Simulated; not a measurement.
Run report: SiH3ClOF2, geometry relaxation

The run: geometry relaxation of SiH3ClOF2. Method and program: RHF/def2-SVP.

The input holds or restrains some coordinates. It belongs to a series of runs on one base structure; here: pulled along the bonds that form and break, towards end B. Figures and captions count atoms from 1; the log counts them from 0 in places.

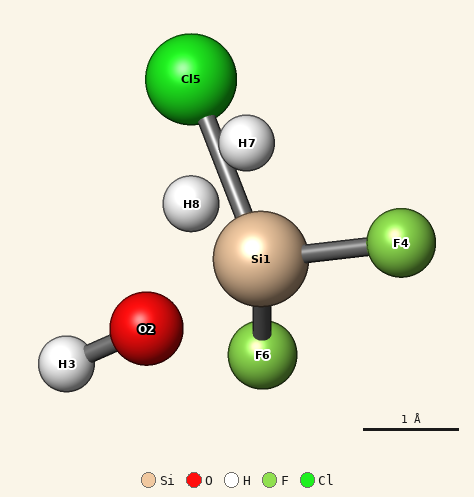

*The structure as given in the input (ball-and-stick view, seen at a tilt; atoms are numbered from 1 in the order of the input).*

Bond lengths as drawn: Cl–Si 2.13 Å, F–Si 1.59 Å and H–O 1.01 Å.

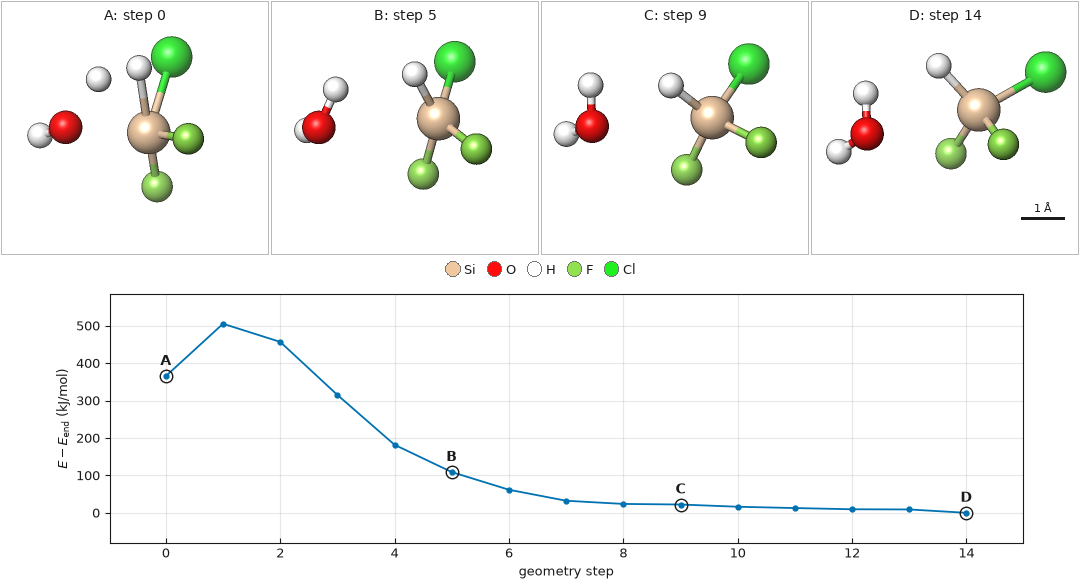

*Frames of the restrained relaxation (ball-and-stick view, seen at a tilt) above the curves, on which the letters mark them (the first geometry is step 0 here and step 1 in the log).*

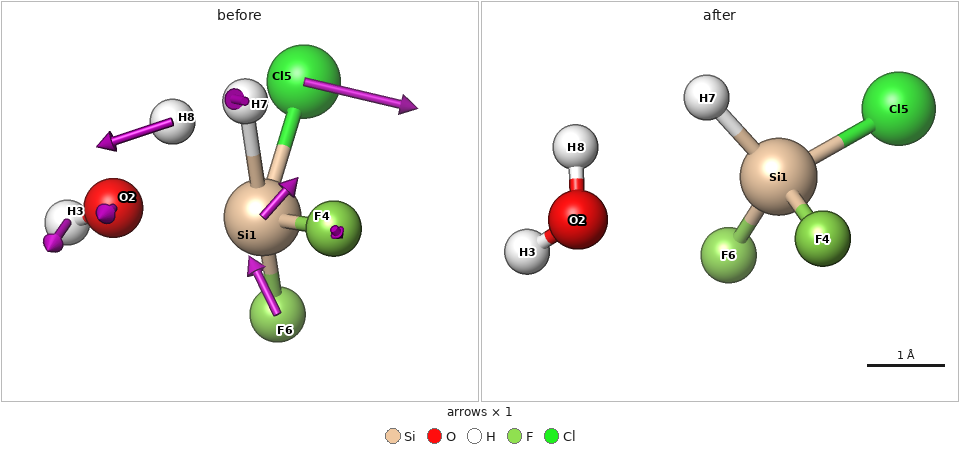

*Before (left) and after (right) the restrained relaxation, at one scale (ball-and-stick view, seen at a tilt). The pink arrows give the displacements, at true length.*

Cl5 moves most after the best rigid fit: 1.54 Å. By element the largest moves are Cl 1.54 Å, H 1.08 Å, F 0.87 Å, Si 0.71 Å, O 0.49 Å. Among the contacts that change: O2–H8 1.422 → 0.969 Å, Si1–H7 1.760 → 1.456 Å, Si1–Cl5 2.128 → 2.041 Å, O2–H3 1.010 → 0.949 Å. New bonds form: O2–H8 (1.42 → 0.97 Å). Among the angles that change: F6–Si1–H7 173.5° → 112.3°, Cl5–Si1–H7 64.5° → 108.9°, F4–Si1–H7 75.6° → 111.5°. After 14 geometry steps the energy has fallen by 365.2 kJ/mol. The largest force component goes from 4.4 to 1.5 eV/Å. (Atoms are counted from 1 in the order of the input.)

These pictures come from the run below.

Input
```yaml
crystal:
  periodic: [false, false, false]
  atoms:
    - { symbol: Si, position_ang: [0.0, 0.0, 0.0] }
    - { symbol: O, position_ang: [0.0, 0.0, 2.03] }
    - { symbol: H, position_ang: [-0.9095, -0.2814, 2.3671] }
    - { symbol: F, position_ang: [1.4994, 0.0, -0.5295] }
    - { symbol: Cl, position_ang: [-1.0032, 1.7381, -0.7093] }
    - { symbol: F, position_ang: [-0.7489, -1.2974, -0.5295] }
    - { symbol: H, position_ang: [0.6598, 1.5344, 0.555] }
    - { symbol: H, position_ang: [0.517, 1.2024, 1.4744] }
basis:
  gaussian: { orbitals: def2-SVP }
hamiltonian:
  xc: hf
relax:
  f_tol: 0.15
  max_steps: 25
  restrain:
    - { distance: [0, 6], at: 1.46, k: 30.0 }
    - { distance: [7, 1], at: 1.01, k: 30.0 }
    - { distance: [0, 1], at: 2.88, k: 30.0 }
    - { distance: [7, 6], at: 1.86, k: 30.0 }
```

Launch command:
```bash
dft run input.yaml --threads 1 --pin off --max-ram 2048MiB --backend cpu --events-out ev --progress --plain --runs-dir out
```

Output
```
The last accepted step is kept in [file] (removed where the run ends without a failure and the disk answers)
Engine: dft, x86_64-unknown-linux-gnu
Functional definition: HF
  exchange = exact_x
  correlation = 0
921 factors; integrals over basis functions are off by at most 4.2e-4 eV
mean field evaluation 1: about -27846.7428 eV, gradient 4.4e1 eV
mean field evaluation 2: about -27846.7756 eV, gradient 4.4e1 eV
mean field evaluation 4: about -27850.5988 eV, gradient 3.2e0 eV
mean field evaluation 8: about -27850.6406 eV, gradient 1.3e-1 eV
mean field -27850.64073428 eV, -1023.4921691426 hartree, gradient 1.5e-5 eV, S^2 0.000000; 0 other end points of the search recorded, 0 dependent functions left out
the calculation of the forces begins
reference -27850.64073428 eV, -1023.4921691426 hartree; 30, 30 occupied and 63, 63 virtual orbitals, 921 factors
relax step   1: F+E_penalty+E_count = -27850.64073428 eV  Δ(F+E_penalty+E_count) = +0.000e0 eV  max|allowed force component| = 4.384e0 eV/Å  E_restraint = 26.14139011 eV  max|allowed force component, restraints' pulls added| = 2.566e1 eV/Å  Δτ_max = 0.0000 Å  (37 SCF iters, accepted)
  distance Si 0 - H 6 = 1.7600 Å
  distance H 7 - O 1 = 1.4219 Å
  distance Si 0 - O 1 = 2.0300 Å
  distance H 7 - H 6 = 0.9879 Å
these checks for a lower state are left out or cut short: starts, cluster_reference, orbital_swaps, neighbouring_geometries, increment
921 factors; integrals over basis functions are off by at most 5.8e-4 eV
mean field evaluation 16: about -27849.1902 eV, gradient 2.9e-2 eV
mean field -27849.19025324 eV, -1023.4388649473 hartree, gradient 1.9e-5 eV, S^2 0.000000; 0 other end points of the search recorded, 0 dependent functions left out
[... from here on the field's lines of each further geometry are left out, up to the last ...]
relax step   2: F+E_penalty+E_count = -27849.19025324 eV  Δ(F+E_penalty+E_count) = +1.450e0 eV  max|allowed force component| = 3.843e0 eV/Å  E_restraint = 12.27286541 eV  max|allowed force component, restraints' pulls added| = 1.783e1 eV/Å  Δτ_max = 0.1933 Å  (33 SCF iters, accepted)
relax step   3: F+E_penalty+E_count = -27849.69254525 eV  Δ(F+E_penalty+E_count) = -5.023e-1 eV  max|allowed force component| = 3.631e0 eV/Å  E_restraint = 4.18088934 eV  max|allowed force component, restraints' pulls added| = 1.108e1 eV/Å  Δτ_max = 0.1948 Å  (40 SCF iters, accepted)
relax step   4: F+E_penalty+E_count = -27851.16119186 eV  Δ(F+E_penalty+E_count) = -1.469e0 eV  max|allowed force component| = 2.698e0 eV/Å  E_restraint = 0.63248455 eV  max|allowed force component, restraints' pulls added| = 6.054e0 eV/Å  Δτ_max = 0.1947 Å  (32 SCF iters, accepted)
relax step   5: F+E_penalty+E_count = -27852.54196261 eV  Δ(F+E_penalty+E_count) = -1.381e0 eV  max|allowed force component| = 1.493e0 eV/Å  E_restraint = 0.05990156 eV  max|allowed force component, restraints' pulls added| = 1.493e0 eV/Å  Δτ_max = 0.1946 Å  (31 SCF iters, accepted)
relax step   6: F+E_penalty+E_count = -27853.29731982 eV  Δ(F+E_penalty+E_count) = -7.554e-1 eV  max|allowed force component| = 2.021e0 eV/Å  E_restraint = 0.01634517 eV  max|allowed force component, restraints' pulls added| = 1.170e0 eV/Å  Δτ_max = 0.1948 Å  (31 SCF iters, accepted)
relax step   7: F+E_penalty+E_count = -27853.78702694 eV  Δ(F+E_penalty+E_count) = -4.897e-1 eV  max|allowed force component| = 2.044e0 eV/Å  E_restraint = 0.01601816 eV  max|allowed force component, restraints' pulls added| = 1.216e0 eV/Å  Δτ_max = 0.1972 Å  (31 SCF iters, accepted)
relax step   8: F+E_penalty+E_count = -27854.09138657 eV  Δ(F+E_penalty+E_count) = -3.044e-1 eV  max|allowed force component| = 1.775e0 eV/Å  E_restraint = 0.01927929 eV  max|allowed force component, restraints' pulls added| = 7.716e-1 eV/Å  Δτ_max = 0.2000 Å  (29 SCF iters, accepted)
relax step   9: F+E_penalty+E_count = -27854.17959726 eV  Δ(F+E_penalty+E_count) = -8.821e-2 eV  max|allowed force component| = 1.582e0 eV/Å  E_restraint = 0.02969537 eV  max|allowed force component, restraints' pulls added| = 1.563e0 eV/Å  Δτ_max = 0.1907 Å  (28 SCF iters, accepted)
relax step  10: F+E_penalty+E_count = -27854.19585574 eV  Δ(F+E_penalty+E_count) = -1.626e-2 eV  max|allowed force component| = 1.596e0 eV/Å  E_restraint = 0.02784365 eV  max|allowed force component, restraints' pulls added| = 7.378e-1 eV/Å  Δτ_max = 0.2000 Å  (29 SCF iters, accepted)
relax step  11: F+E_penalty+E_count = -27854.25762028 eV  Δ(F+E_penalty+E_count) = -6.176e-2 eV  max|allowed force component| = 1.307e0 eV/Å  E_restraint = 0.03881862 eV  max|allowed force component, restraints' pulls added| = 6.438e-1 eV/Å  Δτ_max = 0.1671 Å  (28 SCF iters, accepted)
relax step  12: F+E_penalty+E_count = -27854.29391697 eV  Δ(F+E_penalty+E_count) = -3.630e-2 eV  max|allowed force component| = 1.340e0 eV/Å  E_restraint = 0.03428972 eV  max|allowed force component, restraints' pulls added| = 1.432e-1 eV/Å  Δτ_max = 0.1865 Å  (28 SCF iters, accepted)
relax step  13: F+E_penalty+E_count = -27854.32757273 eV  Δ(F+E_penalty+E_count) = -3.366e-2 eV  max|allowed force component| = 1.566e0 eV/Å  E_restraint = 0.04174121 eV  max|allowed force component, restraints' pulls added| = 5.823e-1 eV/Å  Δτ_max = 0.1952 Å  (28 SCF iters, accepted)
relax step  14: F+E_penalty+E_count = -27854.33250931 eV  Δ(F+E_penalty+E_count) = -4.937e-3 eV  max|allowed force component| = 2.075e0 eV/Å  E_restraint = 0.01999962 eV  max|allowed force component, restraints' pulls added| = 1.062e0 eV/Å  Δτ_max = 0.1436 Å  (29 SCF iters, accepted)
the calculation of the forces begins
reference -27854.42618394 eV, -1023.6312818516 hartree; 30, 30 occupied and 63, 63 virtual orbitals, 922 factors
relax step  15: F+E_penalty+E_count = -27854.42618394 eV  Δ(F+E_penalty+E_count) = -9.367e-2 eV  max|allowed force component| = 1.463e0 eV/Å  E_restraint = 0.02909363 eV  max|allowed force component, restraints' pulls added| = 1.234e-1 eV/Å  Δτ_max = 0.2000 Å  (28 SCF iters, accepted)
  distance Si 0 - H 6 = 1.4561 Å
  distance H 7 - O 1 = 0.9695 Å
  distance Si 0 - O 1 = 2.8811 Å
  distance H 7 - H 6 = 1.8767 Å
922 factors; integrals over basis functions are off by at most 1.2e-3 eV
mean field -27854.42618394 eV, -1023.6312818516 hartree, gradient 2.9e-5 eV, S^2 0.000000; 1 other end points of the search recorded, 0 dependent functions left out
the calculation of the forces begins
reference -27854.42618394 eV, -1023.6312818516 hartree; 30, 30 occupied and 63, 63 virtual orbitals, 922 factors
Total energy: -27854.42618394 eV, -1023.6312818516 hartree
Atom 0 at    -0.011185     0.544386    -0.443415 Å, force     0.121678     0.113921     0.069170 eV/Å
Atom 1 at     0.397671    -0.126988     2.328416 Å, force    -0.424867     1.200442     0.149077 eV/Å
Atom 2 at    -0.263607    -0.607879     2.809678 Å, force     0.100612     0.072531    -0.095129 eV/Å
Atom 3 at     1.379646    -0.168372    -0.717016 Å, force    -0.123377     0.026189     0.002416 eV/Å
Atom 4 at    -0.598821     1.480499    -2.158940 Å, force     0.035445    -0.025194    -0.029728 eV/Å
Atom 5 at    -1.107811    -0.560135    -0.130370 Å, force    -0.011155     0.010845     0.008831 eV/Å
Atom 6 at     0.097024     1.532473     0.620635 Å, force    -0.076810     0.064537    -0.490347 eV/Å
Atom 7 at     0.121683     0.802116     2.349212 Å, force     0.378472    -1.463272     0.385710 eV/Å
Dipole moment:    -0.301781     0.328461     0.525903 e Å
```

Trajectory as extended XYZ (Å, eV, eV/Å), 15 frames, from step=1 to step=15
```
8
Properties=species:S:1:pos:R:3:forces:R:3 step=1 energy=-27850.64073
Si    0.0000    0.0000    0.0000    0.2639   2.9181   3.7309
O     0.0000    0.0000    2.0300   -3.7570  -2.7259  -3.1724
H    -0.9095   -0.2814    2.3671    2.6616   0.7371  -0.5500
F     1.4994    0.0000   -0.5295   -0.3545  -1.3501  -0.4731
Cl   -1.0032    1.7381   -0.7093   -1.0999  -1.7168  -0.9384
F    -0.7489   -1.2974   -0.5295    0.3693   0.5107   0.5366
H     0.6598    1.5344    0.5550    0.9432  -0.0576   4.3844
H     0.5170    1.2024    1.4744    0.9734   1.6844  -3.5180
8
Properties=species:S:1:pos:R:3:forces:R:3 step=2 energy=-27849.19025
Si    0.0123    0.0755   -0.1035    1.1262   3.1634   3.0981
O     0.0018    0.0364    2.1464   -0.6429  -0.2578  -3.7132
H    -0.8986   -0.2787    2.3719    1.3342   1.2531   0.2316
F     1.5188   -0.0159   -0.5472    0.5691  -2.1261  -1.4118
Cl   -1.0258    1.7322   -0.7313   -2.5814  -0.7903  -1.9818
F    -0.7382   -1.2786   -0.5225    0.5909   1.1146   0.7611
H     0.6697    1.5281    0.4135    0.7874  -0.9935   3.8434
H     0.4748    1.0971    1.6309   -1.1835  -1.3634  -0.8274
8
Properties=species:S:1:pos:R:3:forces:R:3 step=3 energy=-27849.69255
Si    0.0419    0.1576   -0.2198    1.2310   2.4994   2.0348
O     0.0257    0.0724    2.2467    0.7884   0.9056  -2.3618
H    -0.8884   -0.2573    2.3809    1.3344   1.8613  -0.1301
F     1.5439   -0.0484   -0.5761    1.4880  -2.6404  -2.0882
Cl   -1.0699    1.7301   -0.7659   -3.6307   0.1317  -2.6823
F    -0.7259   -1.2523   -0.5087    0.9376   1.9548   0.8382
H     0.6783    1.5062    0.3229    0.4406  -1.5767   2.5625
H     0.4090    0.9878    1.7781   -2.5893  -3.1356   1.8269
8
Properties=species:S:1:pos:R:3:forces:R:3 step=4 energy=-27851.16119
Si    0.0900    0.2427   -0.3298    0.4418   0.9856   1.3374
O     0.0527    0.0882    2.3665   -0.1026  -1.5035  -0.0705
H    -0.8663   -0.2170    2.3778    1.0411   1.4404  -0.1956
F     1.5814   -0.1093   -0.6334    1.1858  -2.1985  -2.0338
Cl   -1.1605    1.7368   -0.8368   -2.6979  -0.0831  -2.2246
F    -0.7051   -1.1988   -0.4897    1.1551   2.4908   0.6582
H     0.6931    1.4652    0.2785    0.1858  -1.0512   2.0103
H     0.3291    0.8884    1.9252   -1.2091  -0.0803   0.5187
8
Properties=species:S:1:pos:R:3:forces:R:3 step=5 energy=-27852.54196
Si    0.1477    0.3157   -0.3660    0.1645   0.4494  -0.0287
O     0.0463    0.0422    2.4584    0.9044  -0.0194  -0.5363
H    -0.8672   -0.1975    2.3968   -0.0594   0.7205  -0.0697
F     1.6041   -0.1844   -0.7768   -0.2613  -0.6749  -1.2345
Cl   -1.2783    1.6869   -0.9834   -0.3826  -0.6786  -1.0075
F    -0.6809   -1.0823   -0.4555    0.7905   1.4933   0.7296
H     0.7470    1.4413    0.3419   -0.1041  -0.5486   1.2798
H     0.2960    0.8742    2.0429   -1.0520  -0.7418   0.8674
8
Properties=species:S:1:pos:R:3:forces:R:3 step=6 energy=-27853.29732
Si    0.1871    0.3641   -0.3965    0.5362   0.2631  -0.2930
O     0.0492   -0.0259    2.4497    0.5077   1.6145  -0.9373
H    -0.8895   -0.1689    2.4585    0.1538   0.3572   0.1080
F     1.5830   -0.2021   -0.9696   -0.8125   0.3318  -0.6564
Cl   -1.3002    1.6277   -1.1170    0.4034  -0.4368  -0.5736
F    -0.6446   -1.0042   -0.3799    0.2901   0.5063   0.7434
H     0.7854    1.4057    0.4415   -0.2251  -0.6150   0.4800
H     0.2442    0.8997    2.1715   -0.8536  -2.0212   1.1289
8
Properties=species:S:1:pos:R:3:forces:R:3 step=7 energy=-27853.78703
Si    0.2070    0.3893   -0.4162    0.6522  -0.0347  -0.3394
O     0.0408   -0.0579    2.4212   -0.1516   1.9998  -0.4273
H    -0.9051   -0.1372    2.5098    0.3775  -0.0415   0.1107
F     1.5365   -0.1560   -1.1557   -0.9387   0.6316  -0.2377
Cl   -1.2616    1.5977   -1.2304    0.5128  -0.2824  -0.3820
F    -0.6014   -0.9782   -0.2692    0.1667   0.3399   0.5640
H     0.7948    1.3393    0.5362   -0.2076  -0.5690  -0.0990
H     0.2037    0.8990    2.2626   -0.4113  -2.0439   0.8107
8
Properties=species:S:1:pos:R:3:forces:R:3 step=8 energy=-27854.09139
Si    0.2111    0.3909   -0.4039    0.5675   0.1618  -0.8919
O     0.0317   -0.0601    2.4388   -0.0963   1.7268  -0.1366
H    -0.9057   -0.1539    2.5690    0.2652  -0.0514   0.0864
F     1.4522   -0.0697   -1.3152   -0.5388   0.3229   0.1731
Cl   -1.1621    1.5694   -1.3651    0.1425  -0.0330  -0.1641
F    -0.5852   -0.9665   -0.1876    0.1454   0.1609   0.5084
H     0.7912    1.2874    0.5973   -0.1299  -0.5130  -0.2474
H     0.1814    0.8986    2.3249   -0.3554  -1.7751   0.6722
8
Properties=species:S:1:pos:R:3:forces:R:3 step=9 energy=-27854.17960
Si    0.2118    0.4307   -0.4608    0.4045  -0.3553  -0.1976
O     0.0178   -0.0736    2.3832   -1.4914   1.4724   1.1211
H    -0.8772   -0.2234    2.7444    1.5424   0.1031  -0.5874
F     1.4038   -0.0268   -1.4301   -0.3897   0.1293   0.2739
Cl   -1.0859    1.5916   -1.5372    0.0635  -0.1546   0.1373
F    -0.5475   -0.9079   -0.0340    0.1069   0.4704  -0.5103
H     0.7858    1.2110    0.6350   -0.0744  -0.0839  -0.6818
H     0.1059    0.8946    2.3577   -0.1619  -1.5815   0.4447
8
Properties=species:S:1:pos:R:3:forces:R:3 step=10 energy=-27854.19586
Si    0.1769    0.3923   -0.4873    0.2774   0.7405   0.0240
O     0.0779    0.0149    2.3747   -0.1476   1.2268   0.8472
H    -0.7448   -0.2642    2.7504    0.0445  -0.0186   0.1040
F     1.4340   -0.0275   -1.3654   -0.0025  -0.0785  -0.0262
Cl   -1.0261    1.6096   -1.6146    0.0361  -0.0865   0.0088
F    -0.6489   -0.9258   -0.2055   -0.0995  -0.1915   0.0638
H     0.6237    1.1191    0.7000    0.0688   0.0042  -1.1433
H     0.1219    0.9777    2.5058   -0.1772  -1.5965   0.1217
8
Properties=species:S:1:pos:R:3:forces:R:3 step=11 energy=-27854.25762
Si    0.1909    0.4554   -0.4690   -0.0512  -0.3561  -0.3848
O     0.0399   -0.0776    2.3739    0.2588   1.2328   0.3251
H    -0.7483   -0.2971    2.8448   -0.0798  -0.0113   0.0741
F     1.4230   -0.0645   -1.3349   -0.0039   0.1365   0.1251
Cl   -1.0233    1.5758   -1.6641   -0.0087   0.1056  -0.0380
F    -0.6445   -0.8489   -0.1126    0.0327   0.1622  -0.0838
H     0.6621    1.2676    0.6336    0.0993   0.0378  -0.4606
H     0.1147    0.8854    2.3865   -0.2470  -1.3074   0.4428
8
Properties=species:S:1:pos:R:3:forces:R:3 step=12 energy=-27854.29392
Si    0.1293    0.4567   -0.4847    0.1381   0.1700  -0.0887
O     0.1149   -0.0770    2.3555    0.0615   1.1387   0.4416
H    -0.5972   -0.3778    2.9001    0.0059  -0.0228   0.0267
F     1.4452   -0.0928   -1.1892   -0.0468  -0.0038   0.0456
Cl   -0.9161    1.5935   -1.8158   -0.0415   0.0210  -0.1432
F    -0.7779   -0.8027   -0.1639   -0.0343   0.0325  -0.0313
H     0.4934    1.3090    0.6334    0.0133   0.0048  -0.5581
H     0.1230    0.8871    2.4227   -0.0962  -1.3403   0.3074
8
Properties=species:S:1:pos:R:3:forces:R:3 step=13 energy=-27854.32757
Si    0.0784    0.4864   -0.4865    0.3544   0.1903  -0.4168
O     0.1834   -0.1025    2.3465   -0.4108   1.0889   0.7583
H    -0.4610   -0.4668    2.9529    0.4396   0.2542  -0.4097
F     1.4523   -0.1257   -1.0434   -0.5823   0.2038   0.2287
Cl   -0.8228    1.5795   -1.9866    0.2318  -0.2513   0.2497
F    -0.9024   -0.7244   -0.1831    0.0656   0.1353  -0.0328
H     0.3598    1.3867    0.6278   -0.1077  -0.0547  -0.6521
H     0.1269    0.8630    2.4307    0.0093  -1.5664   0.2748
8
Properties=species:S:1:pos:R:3:forces:R:3 step=14 energy=-27854.33251
Si    0.0325    0.5142   -0.4738    0.6659   0.0833  -0.4384
O     0.2780   -0.1087    2.3396   -0.8831   1.4439   0.8479
H    -0.3448   -0.5471    2.9267    0.5802   0.3987  -0.5604
F     1.4294   -0.1526   -0.9101   -0.7737   0.2982   0.1935
Cl   -0.7309    1.5516   -2.0914    0.2355  -0.2891   0.4102
F    -0.9996   -0.6537   -0.1714    0.0297   0.1446  -0.0134
H     0.2676    1.4414    0.6318   -0.2060  -0.0045  -0.7015
H     0.0825    0.8511    2.4068    0.3515  -2.0751   0.2621
8
Properties=species:S:1:pos:R:3:forces:R:3 step=15 energy=-27854.42618
Si   -0.0112    0.5444   -0.4434    0.1217   0.1139   0.0692
O     0.3977   -0.1270    2.3284   -0.4249   1.2004   0.1491
H    -0.2636   -0.6079    2.8097    0.1006   0.0725  -0.0951
F     1.3796   -0.1684   -0.7170   -0.1234   0.0262   0.0024
Cl   -0.5988    1.4805   -2.1589    0.0354  -0.0252  -0.0297
F    -1.1078   -0.5601   -0.1304   -0.0112   0.0108   0.0088
H     0.0970    1.5325    0.6206   -0.0768   0.0645  -0.4903
H     0.1217    0.8021    2.3492    0.3785  -1.4633   0.3857
```

Key numbers

| quantity | value |
| --- | --- |
| outcome | converged under the restraints of the input |
| total energy | −27854.4262 eV |
| mean-field energy | −27854.4262 eV |
| largest force (length of the vector) at the end, held atoms and coordinates included | 1.560 eV/Å |
| hardware | 1 thread of Intel Xeon (Sapphire Rapids), 32 GiB of memory available, shared host |
| wall time | 26 s |
| peak memory | 0.19 GiB |
